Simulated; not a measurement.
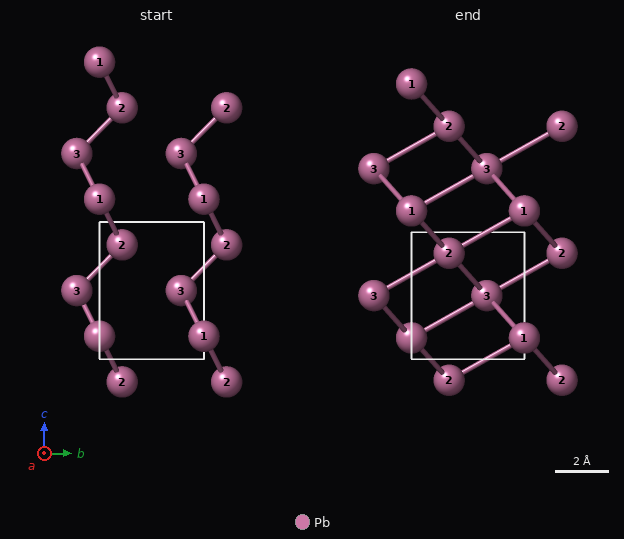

The structure of solid Pb (built on the Se_154 type) (coarse preliminary run) before (left) and after (right) a relaxation, at one scale.

Style: ball-and-stick. Shown: the cell of the calculation, repeated 1 × 1 × 2 with one cell outlined, along the a axis.

Case: Se type (P3_221, No. 154).

These are results of DFT PBE, scalar-relativistic, plane waves, PAW, not measurements. Set-up: plane-wave cutoff 420 eV; k-point mesh 6 × 6 × 4; occupations gaussian; smearing width 0.1 eV; no spin polarisation; cell and atoms relaxed; force threshold 0.04 eV/Å; at most 70 steps.

> Summarise the run.

The energy falls by 1573 meV per atom in 4 accepted moves (5 points after the start). Largest force component: 8.2 eV/Å at the start, 0.0036 eV/Å at the end. The pressure goes from 26.18 to −0.07 GPa. At 1 point the geometry stayed and the basis and grid were re-selected for the new cell (energy shift of 0.3 meV per atom at most each time). The largest moves relative to the cell, 0.57 Å, are those of Pb1, Pb2 and Pb3. Pb2 goes along +b. Cell: a = b 4.583 → 4.954 Å (+8.1 %), c 5.208 → 4.825 Å (−7.4 %). Volume +8.3 %. Among the contacts that change: Pb1–Pb2 2.446 → 3.279 Å, Pb1–Pb2 (another image) 3.648 → 3.283 Å. Among the angles between lasting bonds that change: Pb2–Pb1–Pb3 104.8° → 82.0°. The space group (tolerance 0.01 Å) goes from P3_221 (No. 154) to R-3m (No. 166). The run took about 18 core-seconds on a shared host.
